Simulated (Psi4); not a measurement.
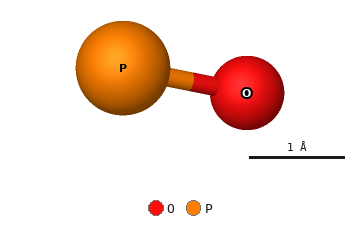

Figure 1. The input geometry (ball-and-stick view, seen at a tilt). Bond lengths as drawn: O–P 1.47 Å.

## PO: single-point calculation

PO (Phosphorus monoxide), multiplicity 2, SMILES O=[P], computed with SVWN5/cc-pVTZ, UKS (Psi4 1.11).

The run did not end well. The geometry comes from this level: PBE0-D4/def2-TZVP.

## Input file (job.dat)
```
memory 2200 MB

molecule m {
  0 2
  O      0.000000     0.000000    -0.009450
  P      0.000000     0.000000     1.464540
  symmetry c1
  no_reorient
  no_com
}

set globals {
  basis                cc-pVTZ
  reference            uks
  puream               true
  e_convergence        1e-09
  d_convergence        1e-08
  scf_type             pk
  dft_radial_points    99
  dft_spherical_points 590
  maxiter              100
}

e, wfn = energy('scf', dft_functional={"name": "SVWN5", "x_functionals": {"LDA_X": {}}, "c_functionals": {"LDA_C_VWN": {}}}, return_wfn=True)
print_variables()
```

Launched with:
```bash
psi4 job.dat job.out -n 1
```

## What the program printed
```
Psi4 1.11 release

   => Loading Basis Set <=

    Name: CC-PVTZ
    Role: ORBITAL
    Keyword: BASIS

         ---------------------------------------------------------
                                   SCF
                              UKS Reference
                        1 Threads,   2098 MiB Core
         ---------------------------------------------------------

  ==> Geometry <==

    Molecular point group: c1
    Full point group: C_inf_v

    Geometry (in Angstrom), charge = 0, multiplicity = 2:

       Center              X                  Y                   Z               Mass
    ------------   -----------------  -----------------  -----------------  -----------------
         O            0.000000000000     0.000000000000    -0.009450000000    15.994914619570
         P            0.000000000000     0.000000000000     1.464540000000    30.973761998420

  Running in c1 symmetry.

  Rotational constants: A = ************  B =      0.25374  C =      0.25374 [cm^-1]
  Rotational constants: A = ************  B =   7606.96520  C =   7606.96520 [MHz]
  Nuclear repulsion =   43.081204947387704

  Charge       = 0
  Multiplicity = 2
  Electrons    = 23
  Nalpha       = 12
  Nbeta        = 11

  ==> Algorithm <==

  SCF Algorithm Type is PK.
  DIIS enabled.
  MOM disabled.
  Fractional occupation disabled.
  Guess Type is SAD.
  Energy threshold   = 1.00e-09
  Density threshold  = 1.00e-08
  Integral threshold = 1.00e-12

  ==> Primary Basis <==

  Basis Set: CC-PVTZ
    Blend: CC-PVTZ
    Number of shells: 22
    Number of basis functions: 64
    Number of Cartesian functions: 74
    Spherical Harmonics?: true
    Max angular momentum: 3

  ==> DFT Potential <==

   => LibXC <=

    Version 7.1.2

   => Composite Functional: SVWN5 <=

    Slater exchange
    Vosko, Wilk & Nusair (VWN5)

    Deriv               =              1
    GGA                 =          FALSE
    Meta                =          FALSE

    Exchange Hybrid     =          FALSE
    MP2 Hybrid          =          FALSE

   => Exchange Functionals <=

    1.0000         XC_LDA_X

   => Correlation Functionals <=

    1.0000     XC_LDA_C_VWN

   => LibXC Density Thresholds  <==

    XC_LDA_C_VWN:  1.00E-15
    XC_LDA_X:  1.00E-15

   => Molecular Quadrature <=

    Radial Scheme          =       TREUTLER
    Pruning Scheme         =           NONE
    Nuclear Scheme         =       TREUTLER

    Blocking Scheme        =         OCTREE
    BS radius alpha        =              1
    Pruning alpha          =              1
    Radial Points          =             99
    Spherical Points       =            590
    Total Points           =         110103
    Total Blocks           =            904
    Max Points             =            256
    Max Functions          =             64
    Weights Tolerance      =       1.00E-15

  ==> Integral Setup <==

  Using in-core PK algorithm.
   Calculation information:
      Number of atoms:                   2
      Number of AO shells:              22
      Number of primitives:             86
      Number of atomic orbitals:        74
      Number of basis functions:        64

      Integral cutoff                 1.00e-12
      Number of threads:                 1

  Performing in-core PK
  Using 4328480 doubles for integral storage.
  We computed 32131 shell quartets total.
  Whereas there are 32131 unique shell quartets.

  ==> DiskJK: Disk-Based J/K Matrices <==

    J tasked:                  Yes
    K tasked:                   No
    wK tasked:                  No
    Memory [MiB]:             1525
    Schwarz Cutoff:          1E-12

  Cached 100.0% of DFT collocation blocks in 0.047 [GiB].

  Minimum eigenvalue in the overlap matrix is 4.2375987238E-03.
  Reciprocal condition number of the overlap matrix is 1.1173764955E-03.
    Using symmetric orthogonalization.

  ==> Pre-Iterations <==

  SCF Guess: Superposition of Atomic Densities via on-the-fly atomic UHF (no occupation information).

   -------------------------
    Irrep   Nso     Nmo
   -------------------------
     A         64      64
   -------------------------
    Total      64      64
   -------------------------

  ==> Iterations <==

                        Total Energy        Delta E     RMS |[F,P]|

   @UKS iter SAD:  -414.49089429937146   -4.14491e+02   0.00000e+00
   @UKS iter   1:  -414.54993060810779   -5.90363e-02   1.26751e-02 DIIS/ADIIS
   @UKS iter   2:  -411.55349634290394    2.99643e+00   3.59912e-02 DIIS/ADIIS
   @UKS iter   3:  -414.76875883550542   -3.21526e+00   4.67083e-03 DIIS/ADIIS
   @UKS iter   4:  -414.78012103098695   -1.13622e-02   2.98168e-03 DIIS/ADIIS
   @UKS iter   5:  -414.79597796793576   -1.58569e-02   9.06770e-04 DIIS/ADIIS
   @UKS iter   6:  -414.79645820715950   -4.80239e-04   7.77308e-04 DIIS/ADIIS
   @UKS iter   7:  -414.79710676497149   -6.48558e-04   5.80654e-04 DIIS/ADIIS
   @UKS iter   8:  -414.79693452083461    1.72244e-04   6.36322e-04 DIIS/ADIIS
   @UKS iter   9:  -414.79714303895162   -2.08518e-04   5.72887e-04 DIIS/ADIIS
[... 81 lines of further cycles ...]
   @UKS iter  91:  -414.79630492039092   -2.87515e-04   7.95170e-04 DIIS/ADIIS
   @UKS iter  92:  -414.79654534478374   -2.40424e-04   7.39153e-04 DIIS/ADIIS
   @UKS iter  93:  -414.79639979944005    1.45545e-04   7.73072e-04 DIIS/ADIIS
   @UKS iter  94:  -414.79639564661454    4.15283e-06   7.73549e-04 DIIS/ADIIS
   @UKS iter  95:  -414.79660991704293   -2.14270e-04   7.22697e-04 DIIS/ADIIS
   @UKS iter  96:  -414.79691850663698   -3.08590e-04   6.40149e-04 DIIS/ADIIS
   @UKS iter  97:  -414.79658797346497    3.30533e-04   7.27554e-04 DIIS/ADIIS
   @UKS iter  98:  -414.79696368877643   -3.75715e-04   6.26921e-04 DIIS/ADIIS
   @UKS iter  99:  -414.79669940561342    2.64283e-04   6.99061e-04 DIIS/ADIIS
   @UKS iter 100:  -414.79665527340228    4.41322e-05   7.10340e-04 DIIS/ADIIS

PsiException: Could not converge SCF iterations in 100 iterations.

  Failed to converge.

psi4.driver.p4util.exceptions.SCFConvergenceError: Could not converge SCF iterations in 100 iterations.

Printing out the relevant lines from the Psithon --> Python processed input file:
    core.set_global_option("D_CONVERGENCE", 1e-08)
    core.set_global_option("SCF_TYPE", "pk")
    core.set_global_option("DFT_RADIAL_POINTS", 99)
    core.set_global_option("DFT_SPHERICAL_POINTS", 590)
    core.set_global_option("MAXITER", 100)
--> e, wfn = energy('scf', dft_functional={"name": "SVWN5", "x_functionals": {"LDA_X": {}}, "c_functionals": {"LDA_C_VWN": {}}}, return_wfn=True)
    print_variables()

!-------------------------------------------------------!
!                                                       !
!  Could not converge SCF iterations in 100 iterations. !
!                                                       !
!-------------------------------------------------------!

    Psi4 run time: 0:00:17.93
```

## Outcome

```json
{"quantity": "outcome", "value": "not converged"}
{"quantity": "hardware", "value": "1 thread of Intel Xeon (Granite Rapids), 64 GiB of memory available, shared host"}
{"quantity": "wall time", "value": "19 s"}
{"quantity": "peak memory", "value": "0.49 GiB"}
```

The run did not converge: “Could not converge SCF iterations in 100 iterations.” Its last values are not results.
